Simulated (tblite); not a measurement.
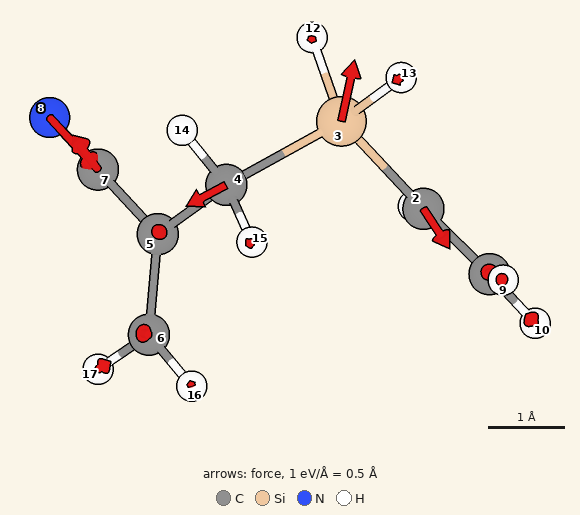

Starting geometry of C6H9NSi with the computed forces as red arrows. Style: ball-and-stick. Shown face on.

These are results of GFN2-xTB geometry optimisation, gas phase (tblite), not measurements. 

What follows when this structure is relaxed?

Answer. It isn't relaxed: the largest force vector, on the N atom, is 2.40 eV/Å. The final displacements have little in common with the starting forces (cosine between the two patterns 0.10). After 147 geometry steps the energy has fallen by 19.6 kJ/mol. The largest move after the best rigid fit is that of an H atom, 1.13 Å. By element the largest moves are H 1.13 Å, C 0.38 Å, N 0.22 Å, Si 0.11 Å. Some distances before and after: C–Si 1.870 → 1.923 Å, C–Si 1.835 → 1.882 Å, C–C 1.526 → 1.490 Å, H–Si 1.488 → 1.465 Å. Among the angles between lasting bonds that change: C–Si–C 112.5° → 107.5°, Si–C–C 115.1° → 110.9°, H–Si–H 107.8° → 111.5°. Among other motions, groups turn about C–Si by about 40°. Cost: 0.85 s on 1 thread of Arm Neoverse V2, on a shared host.
